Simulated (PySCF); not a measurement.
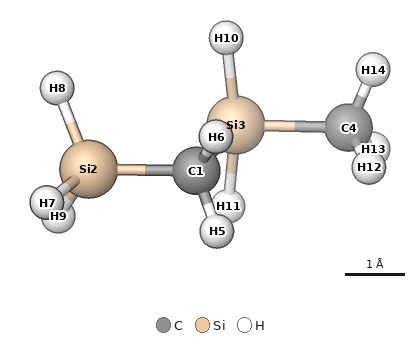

Figure 1. The structure (ball-and-stick view, seen at an oblique angle; atoms are numbered from 1 in the order of the input). Bond lengths as drawn: C–H 1.10 to 1.11 Å, C–Si 1.85 to 1.96 Å and H–Si 1.50 to 1.62 Å.

## C2H10Si2 (charge −1): EPR calculation

- system: C2H10Si2, charge −1, multiplicity 2
- method: UKS BHandHLYP, IGLO-III on C Si, pcH-1 on H, non-relativistic, mean-field spin-orbit, GIAO (PySCF 2.14.0)

Input file:
```
{"job": {"kind": "epr", "xc": "BHandHLYP"}, "charge": -1, "multiplicity": 2}
C      0.727648    -0.664070     0.184158
Si     2.459567    -0.004551     0.249219
Si    -0.463347     0.859806    -0.152617
C     -2.283108     0.187111    -0.199524
H      0.474670    -1.143041     1.145350
H      0.642264    -1.406315    -0.627512
H      3.540992    -1.044718     0.502067
H      2.872134     0.643313    -1.042689
H      2.648685     0.994477     1.355961
H     -0.201468     0.776999    -1.746361
H     -0.505969     1.252118     1.413118
H     -2.340751    -0.827996     0.234196
H     -2.955950     0.828749     0.396218
H     -2.667666     0.128315    -1.232758
```

The first line tells a small driver script what to run in PySCF; the rest is the geometry in Å.

Run on 1 CPU thread, shared host.

Run as:
```bash
OMP_NUM_THREADS=1 python <driver script> task.json out
```

Log:
```
UKS, coarse grid
  cycle   1  E = -661.08720190  |g| = 3.15e-01
  cycle   2  E = -661.10306545  |g| = 2.83e-01
  cycle   3  E = -661.14748928  |g| = 3.16e-02
  cycle   4  E = -661.14809590  |g| = 1.05e-02
  cycle   5  E = -661.14816597  |g| = 4.35e-03
  cycle   6  E = -661.14817830  |g| = 1.05e-03
  cycle   7  E = -661.14818095  |g| = 4.31e-04
UKS, final grid
  cycle   1  E = -661.14816716  |g| = 3.09e-04
  cycle   2  E = -661.14816721  |g| = 2.51e-04
  cycle   3  E = -661.14816724  |g| = 4.87e-05
  cycle   4  E = -661.14816725  |g| = 2.99e-05
E = -661.14816725 Eh   <S^2> = 0.7555 (exact 0.7500)
g shifts (ppm)      1          2          3
  rmc           -92        -92        -92
  gc             12         15         26
  oz_so          -3        173       2224
  total         -84         95       2159
hyperfine (MHz)  atom isotope    a_iso     a_fc   dipolar eigenvalues
    0   13C     -10.35     -10.37     -1.91      0.19      1.72
    1  29Si      -9.84      -9.86     -1.66      0.73      0.93
    2  29Si    -534.33    -535.03    -86.41     31.09     55.32
    3   13C     -15.86     -15.87     -0.94      0.29      0.65
    4    1H       1.22       1.22     -2.67      0.23      2.44
    5    1H       1.79       1.78     -2.74      0.24      2.50
    6    1H       8.77       8.77     -0.70     -0.64      1.33
    7    1H       0.29       0.29     -1.68     -1.27      2.95
    8    1H       0.36       0.35     -1.66     -1.29      2.95
    9    1H     261.22     261.21     -4.90     -2.17      7.07
   10    1H     248.11     248.10     -4.95     -2.31      7.26
   11    1H      17.30      17.30     -1.72     -0.58      2.30
   12    1H       7.19       7.19     -2.82     -0.91      3.73
   13    1H       0.85       0.84     -2.34     -1.03      3.37
```

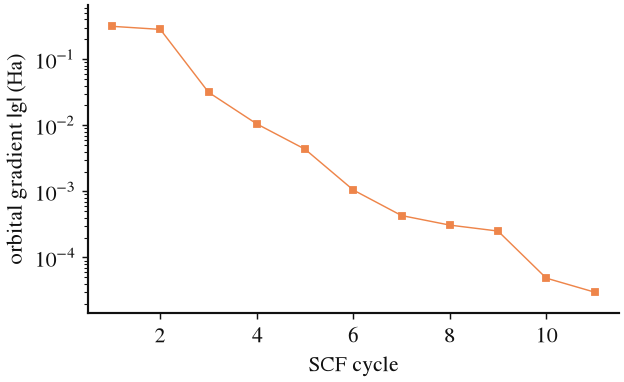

Figure 2. Convergence of the self-consistent field: orbital gradient |g| against the SCF cycle. All cycles printed in the log are drawn one after another.

Results in brief:

- outcome: converged
- total energy: −661.148167 hartree
- ⟨S²⟩: 0.755
- isotropic g: 2.0030
- wall time: 54 s
- peak memory: 0.98 GiB

Hardware used: one thread of Arm Neoverse V1. The machine was shared with other jobs.
